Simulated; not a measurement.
## Electronic structure of C₂H₂FGaMg in real space

The calculation's input:

```
crystal:
  periodic: [false, false, false]
  atoms:
    - {symbol: C, position_ang: [-2.114438, 1.801192, -0.076148]}
    - {symbol: C, position_ang: [-2.242028, 2.231318, 1.071800]}
    - {symbol: F, position_ang: [-1.270578, 1.517444, -2.775477]}
    - {symbol: Ga, position_ang: [-0.674290, 2.967320, -1.526756]}
    - {symbol: Mg, position_ang: [-2.471774, 0.448630, -1.749042]}
    - {symbol: H, position_ang: [-2.344875, 2.617648, 2.072877]}
    - {symbol: H, position_ang: [-3.377422, -0.946206, -2.101473]}
basis:
  gaussian: {orbitals: def2-TZVPD}
hamiltonian: {xc: pbe0}
output: {forces: true, orbitals: {seedname: orbitals}}
```

Run with:

```sh
dft run input.yaml --threads 2 --pin off --max-ram 4350MiB --events-out events.jsonl --progress --plain --runs-dir runs
```

Geometry: PBE0-D3(BJ)/def2-SVP.

Method: isolated molecule in a Gaussian basis; Kohn-Sham density functional theory, functional PBE0.

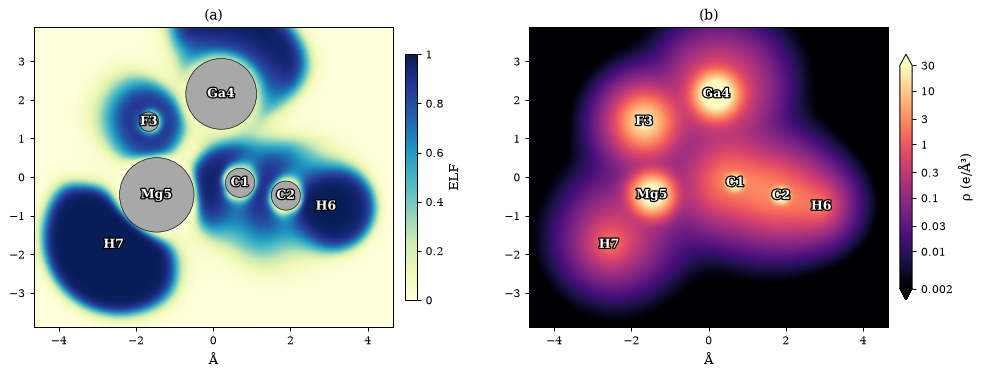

Figure 1. (a) ELF; (b) total electron density on the molecular plane. Grey discs cover the atomic cores in the ELF map.

Describe what can be read from this map.

Answer. Atoms in the plane: C, F, Ga, Mg and H. C–C (1.23 Å): ρ at the midpoint is about 2.8 e/Å³; the ELF peaks at about 0.90 between the atoms: a short, multiple covalent bond. Mg–F (1.91 Å): ρ is about 0.41 e/Å³ halfway; the ELF peaks at about 0.85 in the valence shell of F, 0.5 Å from its nucleus, and is about 0.20 at the midpoint: an ionic contact with no shared pair. Ga–F (2.00 Å): ρ is about 0.49 e/Å³ halfway; the ELF peaks at about 0.85 in the valence shell of F, 0.5 Å from its nucleus, and is about 0.15 at the midpoint. C–Mg (2.18 Å): ρ at the midpoint is about 0.37 e/Å³; the ELF peaks at about 0.95 in the valence shell of C, 0.8 Å from its nucleus, and is about 0.70 at the midpoint. C–Ga (2.35 Å): ρ at the midpoint is about 0.32 e/Å³; the ELF peaks at about 0.80 in the valence shell of C, 0.7 Å from its nucleus, and is about 0.35 at the midpoint.

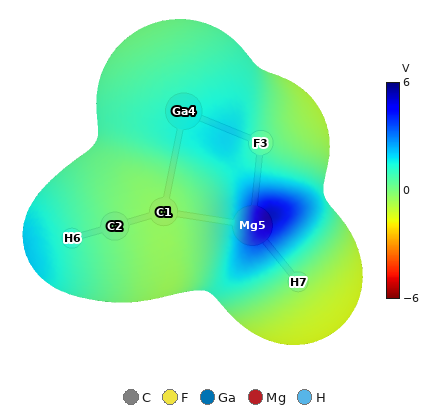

Figure 2. The molecular electrostatic potential painted on the density surface at 0.002 e/bohr³, seen at a tilt; red is negative and blue positive.

Where is the surface potential most negative and most positive?

Answer. The most negative region (about −1.4 V) lies over H7, the most positive (about +5.0 V) over Mg5.

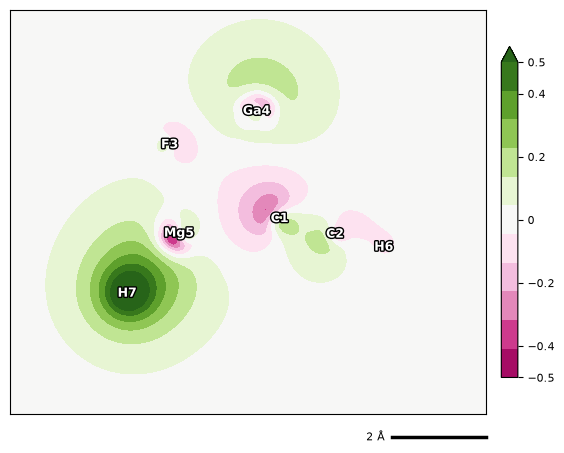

Figure 3. The HOMO−1 on the molecular plane (values in Å⁻³ᐟ²; the overall sign is arbitrary).

Describe this orbital and give its energy.

Answer. By Hirshfeld shares it lies mainly on H7 (about 50 %), Mg5 (about 30 %) and Ga4 (about 15 %); it is symmetric in the molecular plane (an in-plane orbital: σ, lone-pair or in-plane π type). Its energy is −7.28 eV.

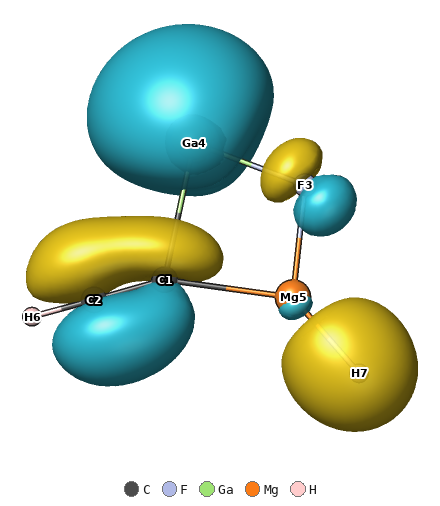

Figure 4. The HOMO at ±0.08 Å⁻³ᐟ² (yellow and cyan are the two phases), seen across its widest extent.

Where does this orbital lie, and at what energy?

Answer. By Hirshfeld shares it lies mainly on Ga4 (about 50 %), C2 (about 15 %), H7 (about 10 %), C1 (about 10 %) and Mg5 (about 5 %); it is symmetric in the molecular plane (an in-plane orbital: σ, lone-pair or in-plane π type). Its energy is −7.11 eV.

Cost: the run behind this (7 atoms in its input) needed 8.1 s of wall time on 2 threads of Arm Neoverse V2. The host was shared with other jobs. The program was a development build.
